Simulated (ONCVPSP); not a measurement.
# Pseudopotential generation for Tl

System: thallium (Tl, Z = 81), core [Xe] 4f14, reference valence 5d10 6s1.75 6p1.25, valence charge 13.
Method: ONCV potential, LDA (Perdew-Wang 92), fully relativistic, made with ONCVPSP 4.0.1.

## Input
```
# ATOM AND REFERENCE CONFIGURATION
# atsym  z   nc   nv     iexc    psfile
  Tl 81.00   12    3  -001012      upf
#
#   n    l    f
    1    0    2.00
    2    0    2.00
    2    1    6.00
    3    0    2.00
    3    1    6.00
    3    2   10.00
    4    0    2.00
    4    1    6.00
    4    2   10.00
    4    3   14.00
    5    0    2.00
    5    1    6.00
    5    2   10.00
    6    0    1.75
    6    1    1.25
#
# PSEUDOPOTENTIAL AND OPTIMIZATION
# lmax
    2
#
#   l,   rc,      ep,       ncon, nbas, qcut
    0    1.75    0.00    3    6    3.90
    1    3.05    0.00    3    7    2.80
    2    1.50    0.00    4    8    9.90
#
# LOCAL POTENTIAL
# lloc, lpopt,  rc(5),   dvloc0
    4    4    1.05    4.00
#
# VANDERBILT-KLEINMAN-BYLANDER PROJECTORs
# l, nproj, debl
    0    2    3.90
    1    1    1.20
    2    2    3.00
#
# MODEL CORE CHARGE
# icmod, fcfact, rcfact
    0    0.00    0.00
#
# LOG DERIVATIVE ANALYSIS
# epsh1, epsh2, depsh
   -2.00    5.00    0.02
#
# OUTPUT GRID
# rlmax, drl
    6.00    0.01
#
# TEST CONFIGURATIONS
# ncnf
    4
# nvcnf
#   n    l    f
    3
    5    2   10.00
    6    0    2.00
    6    1    1.00
#
    3
    5    2   10.00
    6    0    2.00
    6    1    0.00
#
    3
    5    2   10.00
    6    0    1.00
    6    1    0.00
#
    3
    5    2    9.00
    6    0    0.00
    6    1    0.00
#
```

Run as:
```bash
oncvpspr.x < Tl.dat > Tl.out
```

## Log (extracts)
```
ONCVPSP  (Optimized Norm-Conservinng Vanderbilt PSeudopotential)
relativistic version 4.0.1

#   n    l    f        energy (Ha)
    1    0    2.00    -3.1392517D+03
    2    0    2.00    -5.5852698D+02
    2    1    6.00    -4.6037559D+02    -5.3621941D+02
    3    0    2.00    -1.3329837D+02
    3    1    6.00    -1.0637428D+02    -1.2323230D+02
    3    2   10.00    -8.6133148D+01    -8.9735429D+01
    4    0    2.00    -2.9734754D+01
    4    1    6.00    -2.1293869D+01    -2.5401883D+01
    4    2   10.00    -1.3449952D+01    -1.4216267D+01
    4    3   14.00    -4.1331499D+00    -4.3023098D+00
    5    0    2.00    -4.8289131D+00
    5    1    6.00    -2.6175913D+00    -3.3691109D+00
    5    2   10.00    -5.5784814D-01    -6.3936725D-01
    6    0    1.75    -3.7228427D-01
    6    1    1.25    -9.1984230D-02    -1.3332512D-01

Reference configufation results
  iterations    24
  all-electron total energy (Ha)   -2.02777575D+04

Begin loop to  construct optimized pseudo wave functions
and semi-local pseudopoentials for all angular momenta

   Wellstate for l =  0  n =  8 kap= -1
     eigenvalue =   3.5277
     asymptotic potential =   4.0277
     half-point radius =  3.1955

Calculating optimized projector #   1

 for l=   0

    Fraction of norm inside rc  0.196713
    Optimizing pswf for qcut=   3.90 a_B^-1,  ecut=   7.59 Ha
    Residual kinetic energy error=  4.07D-04 Ha
 ERROR pspot:  first pseudo wave function has node,          program will stop
 ERROR pspot: try changing psp parameters for this l
```

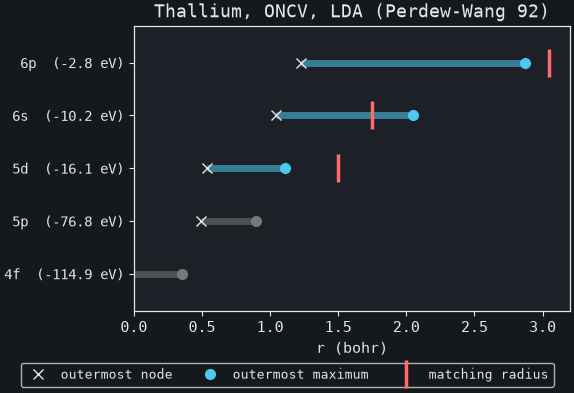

Outer shells of the all-electron reference atom: each bar runs from the outermost node (or the nucleus) to the outermost maximum of u(r); the tick is the radius chosen for the pseudo-wave. Shells without a tick have no pseudo-wave of their own. Levels, nodes and maxima are from ld1.x, scalar-relativistic.

- Radii against the shells: 5d: 1.50 bohr, outside the maximum; 6s: 1.75 bohr, between node and maximum; 6p: 3.05 bohr, outside the maximum.

## Outcome

| quantity | value |
| --- | --- |
| outcome | ended with an error |
| hardware | 1 CPU thread, shared host |

## Diagnosis

The generator stopped with the message “ERROR pspot: first pseudo wave function has node, program will stop”. In words: the optimised pseudo-wave of the first projector has a node, so the radial equation cannot be inverted for a potential. It was at work on the s channel when it stopped.

Timing: the ONCVPSP run behind this lasted 0.41 s of wall time on one thread (processor not recorded).
